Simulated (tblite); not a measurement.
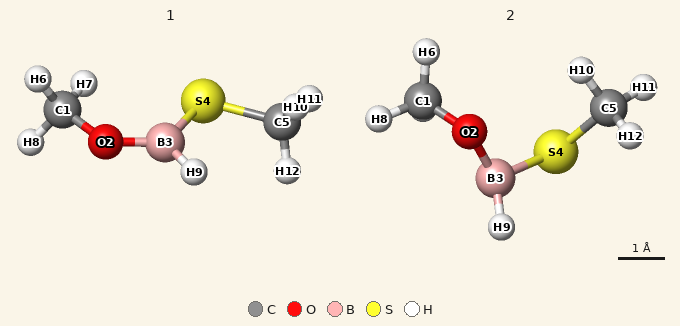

Two geometries of C$_{2}$H$_{7}$BOS, drawn at one scale. One is the start of a relaxation, the other its converged end. A ball-and-stick model, seen face on.

Level of theory: GFN2-xTB geometry optimisation, gas phase in tblite. 

> Which of the two is the end point?

Structure 1 is the relaxed one. H9 moves most after the best rigid fit: 1.67 Å. Largest moves by element: H 1.67 Å, S 1.27 Å, B 1.04 Å, O 0.57 Å, C 0.53 Å. Among the contacts that change: O2–B3 1.472 → 1.322 Å, B3–S4 1.899 → 1.812 Å, C1–O2 1.374 → 1.409 Å, C5–H10 1.117 → 1.085 Å. Among the angles between lasting bonds that change: C1–O2–B3 111.6° → 126.4°, O2–B3–S4 116.3° → 124.1°, H7–C1–H8 105.7° → 109.6°. After 105 geometry steps the energy has fallen by 36.8 kcal/mol.

Timing: the GFN2-xTB geometry optimisation behind this (12 atoms in its input) took 0.69 s (wall time) on one thread of Arm Neoverse N1, with a peak memory of 0.18 GiB. The host was shared with other jobs.
